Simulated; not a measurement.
**Offsets and T(E) for GaAs/AlAs**

Is the second crystal in GaAs/AlAs a barrier for electrons, for holes, or both? The lead is GaAs zinc blende(111) and the layer set into it AlAs zinc blende(111), on a common net of side 4.059 Å (-0.2 % and +0.2 % against typed lattice constants near PBE's). Layer spacings come from each crystal relaxed along the normal on that net, and the joins take bond lengths estimated from both crystals. The first steps treat the bulk crystals alone. LDA has lattice constants of its own, so the true strain differs. A measured valence offset exists (0.57 eV, GaAs higher) and is compared at the end.

Method: LDA DFT, plane waves, PAW files, in the first sound run; inputs show where later runs differ.

## (1) The starting structure

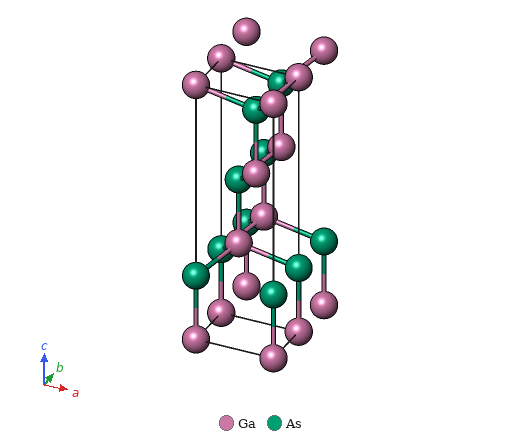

The starting structure, seen slightly off an axis (gallium pink, arsenic teal). 1×2×1 cells are drawn. Bonds to atoms that aren't drawn are left out. Some periodic images of atoms are drawn too.

## (2) Relaxing along the normal, strain -0.0017, crystal GaAs zinc blende(111)

The crystal is held to the common net and relaxed along the normal.

Input file input.yaml:

```yaml
crystal:
  lattice:
    - [4.059, 0.0, 0.0]
    - [-2.0295, 3.515197114, 0.0]
    - [0.0, 0.0, 9.9710614378]
  atoms:
    - { symbol: Ga, position: [0.0, 0.0, 0.0] }
    - { symbol: As, position: [0.0, 0.0, 0.25] }
    - { symbol: Ga, position: [0.3333333333, 0.6666666667, 0.3333333333] }
    - { symbol: As, position: [0.3333333333, 0.6666666667, 0.5833333333] }
    - { symbol: Ga, position: [0.6666666667, 0.3333333333, 0.6666666667] }
    - { symbol: As, position: [0.6666666667, 0.3333333333, 0.9166666667] }
kpoints:
  mp_grid: { grid: [6, 6, 4] }
scf:
  occupations: { method: fixed }
  max_iter: 120
hamiltonian:
  xc: lda
output: {}
relax:
  f_tol: 0.01
  max_steps: 40
  cell: { fix: [a, b, angles] }
```

Command:

```console
$ dft run input.yaml --threads 4 --pin off --max-ram 16384MiB --backend cpu --events-out ev --progress --plain --runs-dir out
```

Numbers of over 12 decimals in the logs are rounded to 6 here.

The log of the run:

```text
Engine: dft, aarch64-unknown-linux-gnu
Pseudopotentials: kind: paw
Pseudopotential: Ga, paw, valence charge 13, recommended cutoff 420 eV (normal), Ga.paw
Pseudopotential: As, paw, valence charge 15, recommended cutoff 420 eV (normal), As.paw
Functional definition: SPW92
  exchange = slater_x
  correlation = pw_c
Crystal: 6 atoms, lattice volume = 142.269 Å³
Basis set: ecut = 420 eV, 2793 PW (Γ)
Bands: 51, of which v1, the nominal top of the filled ones, is band 42 counted from 1 (41 counted from 0)
Symmetry: 18 space group operations
Space group: R3m (ITA 160), of the structure as read, at distance tolerance 5.2e-5 Å
k-points: 24 of 144 (time reversal used)
Non-local potential: Ga, projectors of the file, l = 0: 2, l = 1: 2, l = 2: 3, l = 3: 1
Non-local potential: As, projectors of the file, l = 0: 2, l = 1: 2, l = 2: 3, l = 3: 1
PAW form: soft (Blöchl's): semilocal exchange-correlation on the pseudo side does not see the compensation charge
PAW frozen core: Ga, regenerated for the run's functional, and the local potential with it (the file was generated under x = pbe(κ = 0.804, μ = 0.219515), c = pbe(β = 0.066725))
PAW frozen core: As, regenerated for the run's functional, and the local potential with it (the file was generated under x = pbe(κ = 0.804, μ = 0.219515), c = pbe(β = 0.066725))
PAW one-centre angular grid: Ga, 590 points (default); XC on 64 Gauss nodes
PAW one-centre angular grid: As, 590 points (default); XC on 64 Gauss nodes
Initial density: superposition of atomic densities (neutral atoms: chi_scale 0, normalization atom), corrected by the library's trained network
Initial wavefunctions: pseudopotential atomic-orbital guess
Functional: x = slater, c = lda
SCF iter   1: F=—  HF=-25443.700147 eV  |F-HF|=—  |Δ(HF+E_count)|=         —  Δρ=5.17e-3  dr2=2.61e-2  ethr=1.77e-3  ⟨swp⟩=4.8  Hψ=3694  notcnv=0  defer=151
preconditioner: auto → Resta (q_TF=auto, 2.499 Å⁻¹)  ε∞=3.5  [insulator: Δε(μ)=0.000 eV  Ē_g=14.461 eV  n_scr=36 (ndim 8)  ℏωp=22.9 eV  f_vac=0.103  ε∞_Penn≈3.5]
SCF iter   2: F=—  HF=-25443.690083 eV  |F-HF|=—  |Δ(HF+E_count)|=   1.01e-2  Δρ=2.87e-3  dr2=6.64e-3  ethr=3.11e-5  ⟨swp⟩=3.0  Hψ=2480  notcnv=0  defer=161
SCF iter   3: F=—  HF=-25443.689315 eV  |F-HF|=—  |Δ(HF+E_count)|=   7.68e-4  Δρ=5.71e-4  dr2=4.82e-4  ethr=7.91e-6  ⟨swp⟩=2.0  Hψ=1843  notcnv=0  defer=161
SCF iter   4: F=—  HF=-25443.689226 eV  |F-HF|=—  |Δ(HF+E_count)|=   8.85e-5  Δρ=2.27e-4  dr2=8.64e-5  ethr=5.74e-7  ⟨swp⟩=2.0  Hψ=2203  notcnv=0  defer=160
SCF iter   5: F=—  HF=-25443.689193 eV  |F-HF|=—  |Δ(HF+E_count)|=   3.33e-5  Δρ=9.94e-5  dr2=1.56e-5  ethr=1.03e-7  ⟨swp⟩=2.0  Hψ=1777  notcnv=0  defer=85
SCF iter   6: F=—  HF=-25443.689198 eV  |F-HF|=—  |Δ(HF+E_count)|=   4.64e-6  Δρ=1.99e-5  dr2=6.67e-7  ethr=1.86e-8  ⟨swp⟩=2.0  Hψ=1769  notcnv=0  defer=85
SCF iter   7: F=-25443.689198 eV  HF=-25443.689198 eV  |F-HF|=4.46e-8  |Δ(HF+E_count)|=   8.43e-8  Δρ=5.01e-6  dr2=2.32e-8  ethr=1.19e-10  ⟨swp⟩=4.0  Hψ=4348  notcnv=0
SCF 1 converged in 7 iterations: F = -25443.689198 eV  dr2 = 2.32e-8
  greatest PAW one-centre occupation: 0.999 electrons in one spin orbital (limit 2), on the As atom at site 5 (counted from 0), in its partial waves of l = 2
relax step   1: F+E_penalty+E_count = -25443.68919766 eV  Δ(F+E_penalty+E_count) = +0.000e0 eV  max|allowed force component| = 1.653e-2 eV/Å  Δτ_max = 0.0000 Å  P = -4.607 GPa  Ω = 142.269 Å³  fix = [a, b, alpha, beta, gamma]  reactions: a -4.435, b -4.435 GPa  (7 SCF iters, dr2 threshold 1.00e-7 eV, accepted)
Crystal: 6 atoms, lattice volume = 136.330 Å³
Basis set: ecut = 420 eV, 2647 PW (Γ)
Initial density: handed on by an earlier stage of this run
Initial wavefunctions: those handed on with the density
iter 1 solved again at ethr=1.55e-5 eV; its pass at ethr=3.10e-3 eV (dr2=1.30e-2 eV) is discarded
SCF iter   1: F=—  HF=-25443.781181 eV  |F-HF|=—  |Δ(HF+E_count)|=         —  Δρ=3.33e-3  dr2=1.32e-2  ethr=1.55e-5  ⟨swp⟩=1.6  Hψ=5733  notcnv=0  defer=154
preconditioner: auto → Resta (q_TF=auto, 2.517 Å⁻¹)  ε∞=3.5  [insulator: Δε(μ)=0.188 eV  Ē_g=14.649 eV  n_scr=36 (ndim 8)  ℏωp=23.4 eV  f_vac=0.064  ε∞_Penn≈3.5]
SCF iter   2: F=—  HF=-25443.777645 eV  |F-HF|=—  |Δ(HF+E_count)|=   3.54e-3  Δρ=1.84e-3  dr2=4.49e-3  ethr=1.55e-5  ⟨swp⟩=2.0  Hψ=1292  notcnv=0  defer=161
SCF iter   3: F=—  HF=-25443.776248 eV  |F-HF|=—  |Δ(HF+E_count)|=   1.40e-3  Δρ=2.33e-4  dr2=8.42e-5  ethr=5.34e-6  ⟨swp⟩=2.7  Hψ=1504  notcnv=0  defer=161
SCF iter   4: F=—  HF=-25443.776217 eV  |F-HF|=—  |Δ(HF+E_count)|=   3.12e-5  Δρ=1.45e-4  dr2=2.69e-5  ethr=1.00e-7  ⟨swp⟩=2.0  Hψ=2149  notcnv=0  defer=123
SCF iter   5: F=—  HF=-25443.776217 eV  |F-HF|=—  |Δ(HF+E_count)|=   4.49e-7  Δρ=5.15e-5  dr2=5.19e-6  ethr=3.20e-8  ⟨swp⟩=2.0  Hψ=1774  notcnv=0  defer=123
SCF iter   6: F=—  HF=-25443.776216 eV  |F-HF|=—  |Δ(HF+E_count)|=   1.58e-6  Δρ=1.77e-5  dr2=6.72e-7  ethr=6.18e-9  ⟨swp⟩=2.0  Hψ=2149  notcnv=0  defer=123
SCF iter   7: F=-25443.776216 eV  HF=-25443.776216 eV  |F-HF|=2.94e-8  |Δ(HF+E_count)|=   1.40e-8  Δρ=6.08e-6  dr2=4.23e-8  ethr=7.14e-10  ⟨swp⟩=4.0  Hψ=4344  notcnv=0
SCF 2 converged in 7 iterations: F = -25443.776216 eV  dr2 = 4.23e-8
relax step   2: F+E_penalty+E_count = -25443.77621562 eV  Δ(F+E_penalty+E_count) = -8.702e-2 eV  max|allowed force component| = 1.029e-1 eV/Å  Δτ_max = 0.0248 Å  P = -2.208 GPa  Ω = 136.330 Å³  energy of the carried Pulay correction = +9.996e-4 eV  fix = [a, b, alpha, beta, gamma]  reactions: a -3.364, b -3.364 GPa  (7 SCF iters, dr2 threshold 6.00e-7 eV, accepted)
Crystal: 6 atoms, lattice volume = 136.816 Å³
Basis set: ecut = 420 eV, 2673 PW (Γ)
iter 1 solved again at ethr=2.83e-7 eV; its pass at ethr=3.10e-3 eV (dr2=2.38e-4 eV) is discarded
SCF iter   1: F=—  HF=-25443.778593 eV  |F-HF|=—  |Δ(HF+E_count)|=         —  Δρ=6.37e-4  dr2=2.33e-4  ethr=2.83e-7  ⟨swp⟩=3.6  Hψ=5221  notcnv=0  defer=84
automatic band count: iteration 1 solves 48 bands in place of 51: the levels show a gap, and the empty bands left out lie too high to hold charge; the band table lists the bands solved (type scf.n_extra_bands for more)
preconditioner: auto → Resta (q_TF=auto, 2.515 Å⁻¹)  ε∞=3.9  [insulator: Δε(μ)=0.180 eV  Ē_g=13.772 eV  n_scr=36 (ndim 8)  ℏωp=23.3 eV  f_vac=0.077  ε∞_Penn≈3.9]
SCF iter   2: F=—  HF=-25443.778538 eV  |F-HF|=—  |Δ(HF+E_count)|=   5.53e-5  Δρ=3.29e-4  dr2=7.37e-5  ethr=2.78e-7  ⟨swp⟩=1.0  Hψ=1116  notcnv=0  defer=87
SCF iter   3: F=—  HF=-25443.778520 eV  |F-HF|=—  |Δ(HF+E_count)|=   1.83e-5  Δρ=3.32e-5  dr2=2.05e-6  ethr=8.78e-8  ⟨swp⟩=3.0  Hψ=2109  notcnv=0  defer=91
SCF iter   4: F=—  HF=-25443.778520 eV  |F-HF|=—  |Δ(HF+E_count)|=   2.26e-7  Δρ=1.66e-5  dr2=3.01e-7  ethr=7.14e-10  ⟨swp⟩=5.0  Hψ=5160  notcnv=0
SCF iter   5: F=-25443.778519 eV  HF=-25443.778519 eV  |F-HF|=6.91e-11  |Δ(HF+E_count)|=   3.19e-7  Δρ=4.84e-6  dr2=3.65e-8  ethr=3.59e-10  ⟨swp⟩=4.0  Hψ=4275  notcnv=0
SCF 3 converged in 5 iterations: F = -25443.778519 eV  dr2 = 3.65e-8
relax step   3: F+E_penalty+E_count = -25443.77851928 eV  Δ(F+E_penalty+E_count) = -2.304e-3 eV  max|allowed force component| = 2.217e-2 eV/Å  Δτ_max = 0.0066 Å  P = -2.419 GPa  Ω = 136.816 Å³  energy of the carried Pulay correction = +9.162e-4 eV  fix = [a, b, alpha, beta, gamma]  reactions: a -3.582, b -3.582 GPa  (5 SCF iters, dr2 threshold 6.00e-7 eV, accepted)
[...]
relax step   4: F+E_penalty+E_count = -25443.77860229 eV  Δ(F+E_penalty+E_count) = -8.301e-5 eV  max|allowed force component| = 7.173e-4 eV/Å  Δτ_max = 0.0012 Å  P = -2.412 GPa  Ω = 136.809 Å³  energy of the carried Pulay correction = +9.174e-4 eV  fix = [a, b, alpha, beta, gamma]  reactions: a -3.613, b -3.613 GPa  (5 SCF iters, dr2 threshold 3.07e-8 eV, accepted)
Initial wavefunctions: pseudopotential atomic-orbital guess (no wavefunctions were taken with the density)
iter 1 solved again at ethr=1.90e-7 eV; its pass at ethr=3.10e-3 eV (dr2=1.60e-4 eV) is discarded
SCF iter   1: F=—  HF=-25443.777757 eV  |F-HF|=—  |Δ(HF+E_count)|=         —  Δρ=3.70e-5  dr2=5.08e-7  ethr=1.90e-7  ⟨swp⟩=2.0  Hψ=6180  notcnv=0  defer=163
preconditioner: auto → Resta (q_TF=auto, 2.515 Å⁻¹)  ε∞=3.5  [insulator: Δε(μ)=0.178 eV  Ē_g=14.625 eV  n_scr=36 (ndim 8)  ℏωp=23.3 eV  f_vac=0.077  ε∞_Penn≈3.5]
SCF iter   2: F=—  HF=-25443.777757 eV  |F-HF|=—  |Δ(HF+E_count)|=   5.61e-7  Δρ=2.91e-5  dr2=4.74e-7  ethr=6.05e-10  ⟨swp⟩=2.0  Hψ=2132  notcnv=0  defer=111
SCF iter   3: F=—  HF=-25443.777757 eV  |F-HF|=—  |Δ(HF+E_count)|=   3.66e-8  Δρ=7.21e-6  dr2=2.55e-8  ethr=5.64e-10  ⟨swp⟩=2.0  Hψ=1593  notcnv=0  defer=112
SCF iter   4: F=—  HF=-25443.777757 eV  |F-HF|=—  |Δ(HF+E_count)|=   3.98e-8  Δρ=1.61e-6  dr2=2.83e-9  ethr=3.03e-11  ⟨swp⟩=2.0  Hψ=1790  notcnv=0  defer=110
SCF iter   5: F=—  HF=-25443.777757 eV  |F-HF|=—  |Δ(HF+E_count)|=   1.32e-9  Δρ=6.70e-7  dr2=2.84e-10  ethr=3.37e-12  ⟨swp⟩=2.0  Hψ=2150  notcnv=0  defer=111
SCF iter   6: F=-25443.777757 eV  HF=-25443.777757 eV  |F-HF|=3.64e-12  |Δ(HF+E_count)|=  5.49e-10  Δρ=1.39e-7  dr2=9.74e-12  ethr=1.00e-12  ⟨swp⟩=4.2  Hψ=4351  notcnv=0
SCF 5 converged in 6 iterations: F = -25443.777757 eV  dr2 = 9.74e-12
relax step   5: F+E_penalty+E_count = -25443.77775658 eV  Δ(F+E_penalty+E_count) = +8.457e-4 eV  max|allowed force component| = 7.217e-4 eV/Å  Δτ_max = 0.0000 Å  P = -2.413 GPa  Ω = 136.809 Å³  fix = [a, b, alpha, beta, gamma]  reactions: a -3.613, b -3.613 GPa  stress off target by 1.29e-2 GPa on what of the cell is left free  SCF on the basis re-selected at this cell (its energy is not comparable with the rows above)  (6 SCF iters)
basis re-selected at this cell: Δ(F+E_penalty+E_count) = +8.457e-4 eV, ΔP = -0.001 GPa vs the last step (what re-selecting the basis moved, of the pressure what is left beyond the Pulay correction that the steps carried, after the strain that the cell walked since its last selection, with what the two solves' SCF thresholds leave and, on support functions, any second-order correction that the steps lacked; it is no m [...]
SCF converged after 6 iterations
Free energy (F): -25443.777757 eV
Harris-Foulkes:  -25443.777757 eV  (|F-HF|=3.64e-12)
Internal energy: -25443.777757 eV  (E = F + TS)
E sigma→0 (E₀):  -25443.777757 eV
Fermi energy:    7.829573 eV
--- Per-component energies (eV) ---
  E_band       = -980.088114
  E_kinetic    = 659.884618
  E_local      = -11820.974774  (includes V_loc(G=0)·N_el)
  E_nonlocal   = -715.750193
  E_hartree    = 5936.865527
  E_xc         = -443.284872
  E_vxc        = -414.553268  (∫ρ·V_xc dr)
  E_paw        = -11000.342393  (= ΣΔE_a)
  E_vpaw       = -562.425235  (= ΣTr[D̂ρ^β])
  E_aug_tail   = -0.000343  (compensation charges beyond the density's cutoff)
  E_ewald      = -8071.586457
  E_core_change = 11.411130  (= ΣΔE_core)
  E_smearing   = -0.000000  (= −TS)
  E_closure    = 0.000000  (closes the sum)
  Σ components = -25443.777757   (vs F -25443.777757, Δ=0.00e0)
--- Forces (eV/Å), atoms counted from 1 ---
  atom   1  Ga    -0.00000000     0.00000000     0.00072171
  atom   2  As     0.00000000    -0.00000000    -0.00072178
  atom   3  Ga    -0.00000000     0.00000000     0.00072171
  atom   4  As     0.00000000    -0.00000000    -0.00072178
  atom   5  Ga    -0.00000000     0.00000000     0.00072171
  atom   6  As     0.00000000    -0.00000000    -0.00072178
  max |Σ_I F_I| component: 2.28e-7 eV/Å
--- Stress (GPa, compression-positive) ---
       -3.613458       0.000000      -0.000000
       -0.000000      -3.613458       0.000000
       -0.000000       0.000000      -0.012895
  P = ⅓ Tr σ = -2.4133 GPa (-24.133 kbar)
--- Relaxed structure (4 steps of the walk, 4 accepted, 1 SCFs on fresh bases) ---
  F+E_penalty+E_count = -25443.77775658 eV   max|allowed force component| = 7.217e-4 eV/Å   (the final SCF, on the basis selected at the relaxed cell)
  cell:  # Å, volume = 136.8088 Å³
    - [4.059000, 0, 0]
    - [-2.029500, 3.515197, 0]
    - [0, 0, 9.588382]
  atoms:
    - { symbol: Ga, position: [0, 0, -0.00171224] }
    - { symbol: As, position: [0, 0, 0.251712] }
    - { symbol: Ga, position: [0.333333, 0.666667, 0.331621] }
    - { symbol: As, position: [0.333333, 0.666667, 0.585046] }
    - { symbol: Ga, position: [0.666667, 0.333333, 0.664954] }
    - { symbol: As, position: [0.666667, 0.333333, 0.918379] }
```

It took 17 s on 4 threads of Arm Neoverse V1, shared host; peak memory 0.5 GiB.

Relaxation path:

```csv
step,energy less that of the first step (eV),largest force component (eV/Å),pressure (GPa),volume (Å³)
1,0.0000,0.0165,-4.61,142.27
2,-0.0870,0.1029,-2.21,136.33
3,-0.0893,0.0222,-2.42,136.82
4,-0.0894,0.0007,-2.41,136.81
5*,-0.0886,0.0007,-2.41,136.81
```

Relaxation steps marked * repeat the geometry before them on a plane-wave basis chosen anew for their cell, so energy and pressure can jump there.

The run keeps the 18 symmetry operations that it works with, so distortions that break them were not tested.

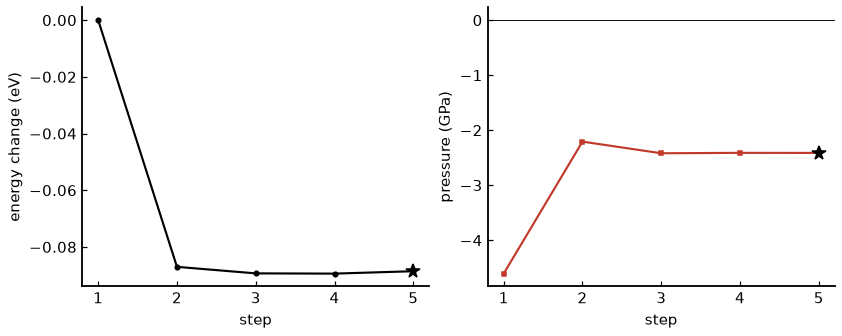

Energy and pressure along the relaxation. Stars mark steps on a basis chosen anew.

```csv
"conventional cell, symmetrised",before,after,change
a (Å),4.059,4.059,+0.0 %
b (Å),4.059,4.059,+0.0 %
c (Å),9.971,9.588,-3.8 %
volume (Å³/atom),23.71,22.80,-3.8 %
```

The atoms that moved most (Å, as changes of fractional coordinates times the final cell):

```csv
atom,dx,dy,dz,length
As2,0.000,0.000,0.016,0.016
Ga5,0.000,0.000,-0.016,0.016
As4,0.000,0.000,0.016,0.016
Ga3,0.000,0.000,-0.016,0.016
Ga1,0.000,0.000,-0.016,0.016
As6,0.000,0.000,0.016,0.016
```

Final coordinates:

```xyz
6
Lattice="4.0590 0.0000 0.0000 -2.0295 3.5152 0.0000 0.0000 0.0000 9.5884" Properties=species:S:1:pos:R:3 pbc="T T T"
Ga    0.0000    0.0000   -0.0164
As    0.0000    0.0000    2.4135
Ga    0.0000    2.3435    3.1797
As    0.0000    2.3435    5.6096
Ga    2.0295    1.1717    6.3758
As    2.0295    1.1717    8.8058
```

This step gave:

| Property | Result |
| --- | --- |
| free energy | -25443.7778 eV |
| Fermi energy | 7.830 eV |
| pressure | -2.413 GPa |

The relaxation ends with a largest force component of 7.2e-4 eV/Å.

## (3) The bulk crystal and its band edges, strain -0.0017, crystal GaAs zinc blende(111)

The band edges of this cell are searched, off the mesh as well.

Input file input.yaml:

```yaml
crystal:
  lattice:
    - [4.059, 0.0, 0.0]
    - [-2.0295, 3.515197114, 0.0]
    - [0.0, 0.0, 9.5883822706]
  atoms:
    - { symbol: Ga, position: [0.0, 0.0, -0.0017122419] }
    - { symbol: As, position: [0.0, 0.0, 0.2517122419] }
    - { symbol: Ga, position: [0.3333333333, 0.6666666667, 0.3316210914] }
    - { symbol: As, position: [0.3333333333, 0.6666666667, 0.5850455753] }
    - { symbol: Ga, position: [0.6666666667, 0.3333333333, 0.6649544247] }
    - { symbol: As, position: [0.6666666667, 0.3333333333, 0.9183789086] }
kpoints:
  mp_grid: { grid: [8, 8, 4] }
  band_path: { path: [VBM, CBM], npoints: 24 }
scf:
  occupations: { method: fixed }
  max_iter: 120
hamiltonian:
  xc: lda
output:
  eigenvalues: true
checkpoint:
  write: GaAs.run
  compress: false
  write_wavefunctions: false
```

The log of the run:

```text
[...]
Crystal: 6 atoms, lattice volume = 136.809 Å³
Basis set: ecut = 420 eV, 2673 PW (Γ)
Bands: 51, of which v1, the nominal top of the filled ones, is band 42 counted from 1 (41 counted from 0)
Symmetry: 18 space group operations
[...]
k-points: 35 of 256 (time reversal used)
[...]
SCF iter   1: F=—  HF=-25443.817591 eV  |F-HF|=—  |Δ(HF+E_count)|=         —  Δρ=5.20e-3  dr2=2.44e-2  ethr=1.77e-3  ⟨swp⟩=4.9  Hψ=5416  notcnv=0  defer=220
[...]
SCF iter   7: F=-25443.806470 eV  HF=-25443.806470 eV  |F-HF|=4.07e-8  |Δ(HF+E_count)|=   9.12e-8  Δρ=4.70e-6  dr2=2.02e-8  ethr=1.19e-10  ⟨swp⟩=9.1  Hψ=7367  notcnv=0
SCF 1 converged in 7 iterations: F = -25443.806470 eV  dr2 = 2.02e-8
[...]
NSCF: frozen V_eff on 34 k-points
[...]
SCF converged after 7 iterations
Free energy (F): -25443.806470 eV
[...]
Internal energy: -25443.806470 eV  (E = F + TS)
E sigma→0 (E₀):  -25443.806470 eV
Fermi energy:    7.827662 eV
[...]
--- Band table (eV; the first three rows and the last of 35) ---
  k-point 0: bands = [... 38 lower, 6.6720, 7.6611, 7.6611, 7.8277, 8.0066, 8.4793, 8.4793, 11.3072, ... 5 higher]
  k-point 1: bands = [... 38 lower, 6.9326, 6.9326, 7.5368, 7.5368, 8.2940, 8.7569, 8.8299, 11.4891, ... 5 higher]
  k-point 2: bands = [... 38 lower, 7.2486, 7.2486, 7.2486, 7.2486, 8.2305, 9.0039, 9.0039, 11.8872, ... 5 higher]
  k-point 34: bands = [... 38 lower, 4.5631, 5.1176, 5.1176, 5.8933, 10.8699, 11.5192, 11.5192, 12.0335, ... 5 higher]
```

It took 27 s on 4 threads; peak memory 0.51 GiB.

Reading the cycles: dr2 is the Hartree energy of the density residual (eV), the measure of convergence; HF is the Harris–Foulkes estimate of the energy, which meets the free energy F at convergence.

This step gave:

```
free energy         : -25443.8065 eV
Fermi energy        : 7.828 eV
gap on the k-mesh   : 0.1789 eV
gap on path         : 0.1212 eV, by band count; negative where bands overlap
edge places on path : 0, 0.04440 1/A along the path
```

The electronic bands at the labelled points (eV, zero at the Fermi level (highest filled level under fixed occupations); # counts the bands kept):

```csv
point,#5,#6,#7,#8,#9,#10,#11,#12
VBM,-1.13,-1.12,-0.44,-0.18,0.06,0.37,0.73,0.73
CBM,-1.16,-1.16,-0.17,-0.17,0.00,0.18,0.65,0.65
```

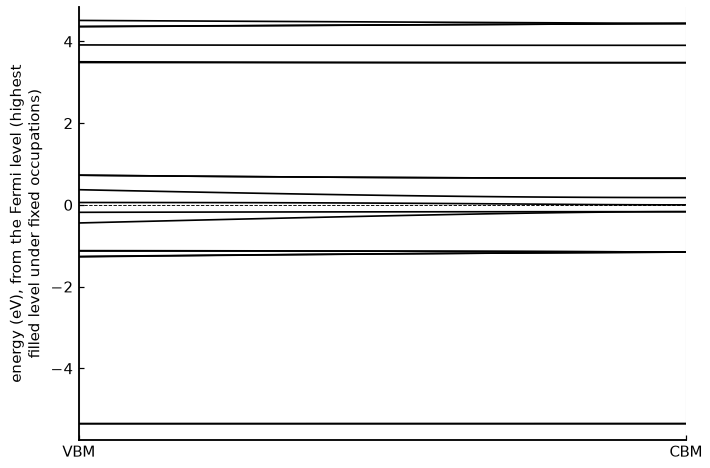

Electronic bands along the path.

The searched edges give 0.121 eV, under the 0.179 eV of the mesh, which misses an edge.

(Part 1 of 5 ends here.)

[Logs are printed without paths, hosts, clocks, repeated set-up lines and the standing remarks that a program may print on its own settings, such as how far it seeks lower states.]

[Hosts, paths, dates, database ids (printed as entryN), source tags and the programs' standing remarks are cut or masked in the printed files.]
